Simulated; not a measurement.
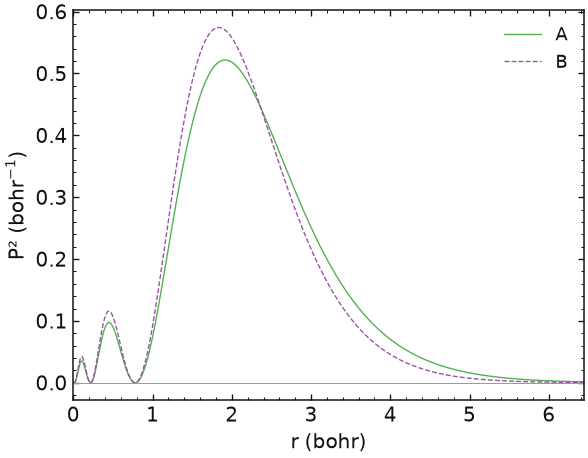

Two charge states of arsenic were computed: As²⁺ in [Ar] 3d10 4s2 4p1 (high spin); As⁺ in [Ar] 3d10 4s2 4p2 (high spin). All numbers are computed, not measured: non-relativistic Kohn-Sham, PBE, spin-polarised, spherical densities, point nucleus (the in-house radial solver).

The plot shows P² of the 4p up orbital in both runs.

### Assign A and B.

A is As⁺ in [Ar] 3d10 4s2 4p2 (high spin) (⟨r⟩ = 2.30 bohr, eigenvalue −14.1 eV); B is As²⁺ in [Ar] 3d10 4s2 4p1 (high spin) (⟨r⟩ = 2.15 bohr, eigenvalue −23.2 eV). Fewer electrons screen less, so the orbital shrinks.

Time and hardware: of two timed runs behind this, the shorter took 0.16 s of wall time and the longer 0.17 s, on one thread (processor not recorded).
